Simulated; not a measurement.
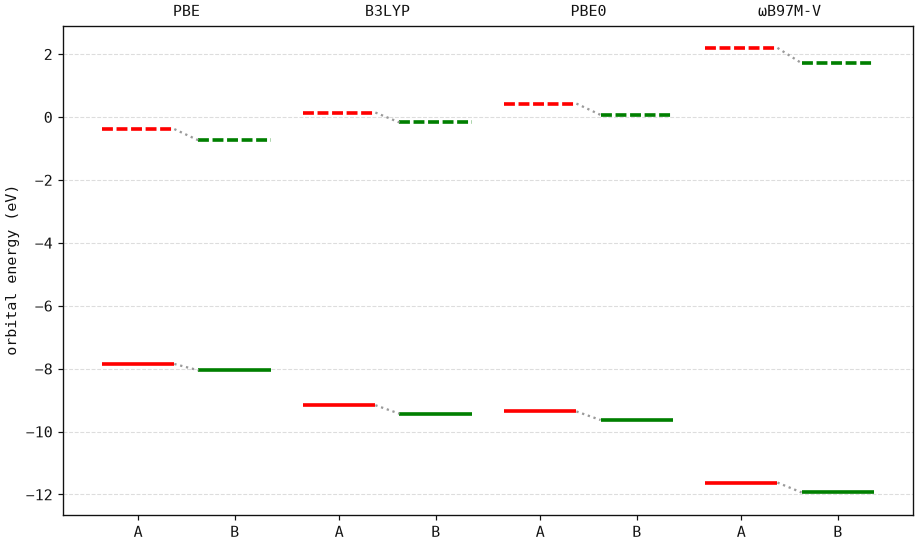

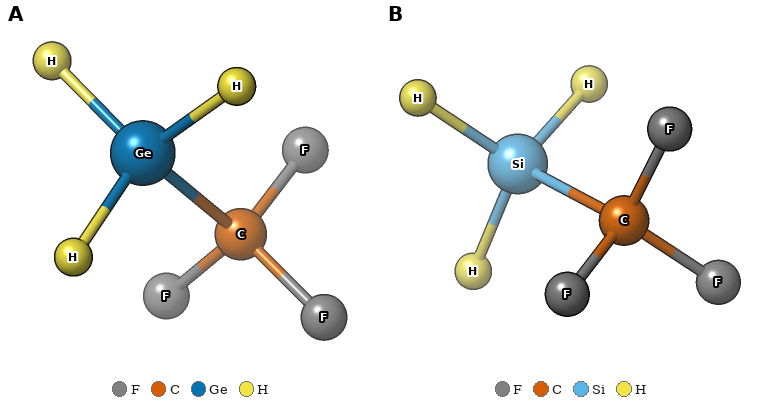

One change: A, CH₃F₃Ge (SMILES F[C](F)(F)[GeH3]), becomes B, CH₃F₃Si (SMILES FC(F)(F)[SiH3]). GeH₃ on C is replaced by SiH₃. HOMO (solid) and LUMO (dashed) computed in def2-TZVPP at PBE0-D4/def2-TZVP geometries, both minima by their frequencies, gas phase. Empty levels above zero depend strongly on the basis.

Question: What does the change do to HOMO and LUMO?

Answer: PBE: the HOMO falls by 0.20 eV, the LUMO falls by 0.36 eV, and the separation goes from 7.47 to 7.31 eV. B3LYP: the HOMO falls by 0.27 eV, the LUMO falls by 0.32 eV, and the separation goes from 9.31 to 9.26 eV. PBE0: the HOMO falls by 0.27 eV, the LUMO falls by 0.36 eV, and the separation goes from 9.79 to 9.70 eV. ωB97M-V: the HOMO falls by 0.31 eV, the LUMO falls by 0.49 eV, and the separation goes from 13.82 to 13.65 eV.

Question: Do the functionals agree on the effect?

Answer: They agree on the direction for both levels; the HOMO shift lies between −0.31 and −0.20 eV and the LUMO shift between −0.49 and −0.32 eV, while the separations themselves differ by up to 6.4 eV between functionals.
